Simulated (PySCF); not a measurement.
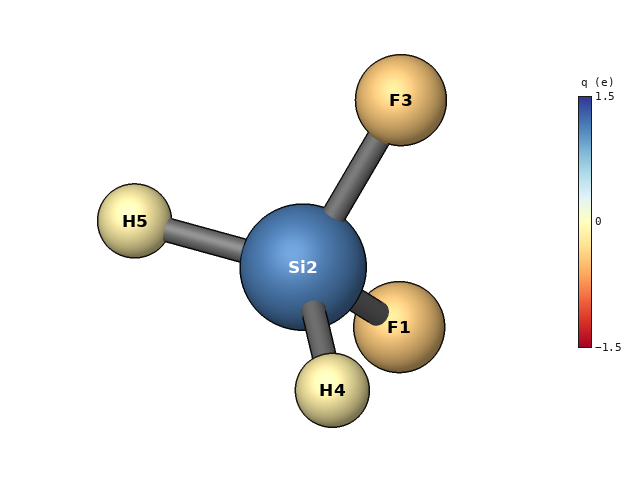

Atoms are coloured by their Mulliken charges. The geometry was computed by an optimisation with GFN2-xTB. No frequency run is at hand to confirm it as a minimum. Method: PBE0/pcSseg-1, gas phase (PySCF 2.14.0).

List the Mulliken charges.

```tsv
atom	value (e)
F1	−0.42
Si2	1.13
F3	−0.42
H4	−0.14
H5	−0.14
```

Mulliken values depend strongly on the basis set and can even reverse the polarity of a bond. The geometry is semi-empirical. Around Si such bond lengths and angles can be off by a tenth of an ångström or more and by several degrees, and values that hang on the shape move with them.

Timing: the PBE0/pcSseg-1 NMR shielding run behind this (5 atoms in its input) took 2.2 s (wall time) on one thread (processor not recorded).
